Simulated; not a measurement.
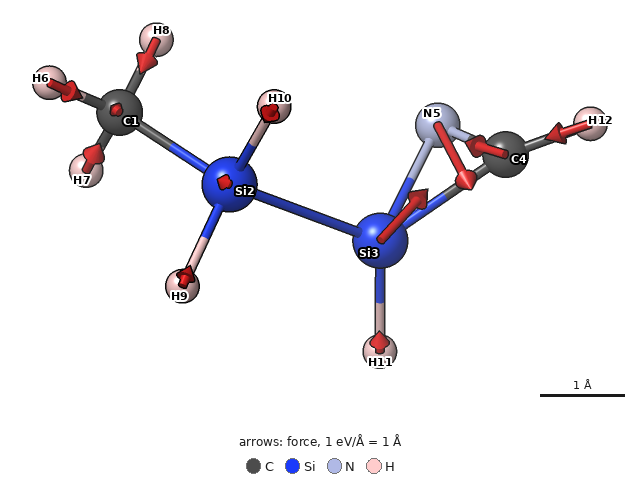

Starting geometry of C₂H₇NSi₂ with the computed forces as red arrows. A ball-and-stick model, seen at a tilt.

The start comes from PBE-D4/def2-SVP.

Computed with RKS PBE0-D4/def2-TZVP. Settings: force threshold 0.005 eV/Å; at most 150 steps.

**Is this structure relaxed? If not, where do the atoms go?**

It isn't relaxed: the largest force vector, on N5, is 1.44 eV/Å. The final displacements have little in common with the starting forces (cosine between the two patterns 0.13). The largest moves after the best rigid fit, 0.50 Å, are those of H11 and H12. Largest moves by element: H 0.50 Å, N 0.37 Å, C 0.26 Å, Si 0.24 Å. Among the contacts that change: Si3–N5 1.886 → 1.823 Å, Si3–C4 1.828 → 1.795 Å, C1–Si2 1.894 → 1.875 Å, Si2–H10 1.507 → 1.488 Å. Bond angles that change, for instance: Si2–Si3–N5 113.2° → 117.2°, Si3–C4–H12 156.6° → 159.4°. Among other motions, torsion angles change about Si2–Si3 by about 25°. After 19 accepted moves (20 points after the start) the energy has fallen by 7.77 kJ/mol. The largest force component goes from 1.3 to 0.0045 eV/Å. The line search rejected the trial step at point 13 of the run, counted from 0.

Timing: the PBE0-D4/def2-TZVP relaxation behind this (12 atoms in its input) took 63 s of wall time on 4 threads of Arm Neoverse V2. Command: `dft run in.yaml --threads 4 --pin off --events-out ev --progress --plain --max-ram 10444MiB`. The host was shared, and the program was a development build.
